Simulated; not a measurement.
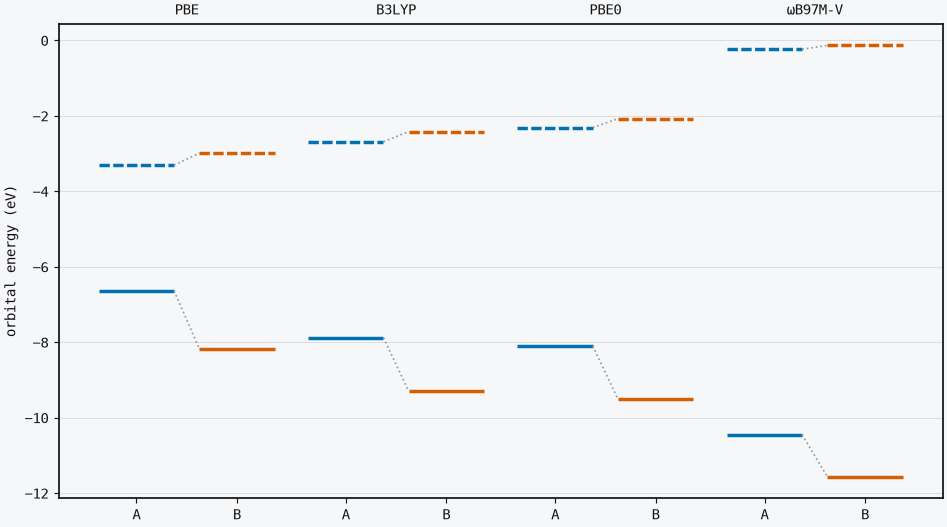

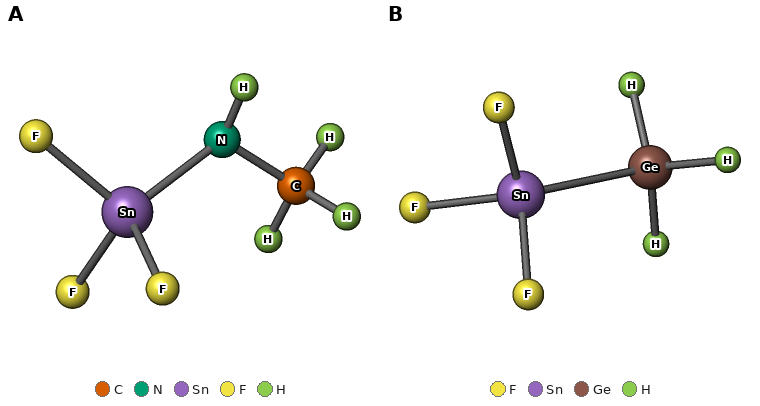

One change: A, CH₄F₃NSn (SMILES C[NH][Sn]([F])([F])[F]), becomes B, SnGeH₃F₃ (SMILES [F][Sn]([F])([F])[GeH3]). CH₄N (bound through N) on Sn is replaced by GeH₃. HOMO (solid) and LUMO (dashed) computed in def2-TZVPP at PBE0-D4/def2-TZVP geometries, both minima by their frequencies, gas phase.

Question: What does the change do to HOMO and LUMO?

Answer: PBE: the HOMO falls by 1.53 eV, the LUMO rises by 0.32 eV, and the separation goes from 3.33 to 5.18 eV. B3LYP: the HOMO falls by 1.41 eV, the LUMO rises by 0.27 eV, and the separation goes from 5.19 to 6.88 eV. PBE0: the HOMO falls by 1.41 eV, the LUMO rises by 0.24 eV, and the separation goes from 5.79 to 7.43 eV. ωB97M-V: the HOMO falls by 1.11 eV, the LUMO rises by 0.10 eV, and the separation goes from 10.22 to 11.43 eV.

Question: Do the functionals agree on the effect?

Answer: They agree on the direction for both levels; the HOMO shift lies between −1.53 and −1.11 eV and the LUMO shift between 0.10 and 0.32 eV, while the separations themselves differ by up to 6.9 eV between functionals.

Caveats: core potentials past krypton; spin-orbit coupling is left out, and with Sn it can shift these values.
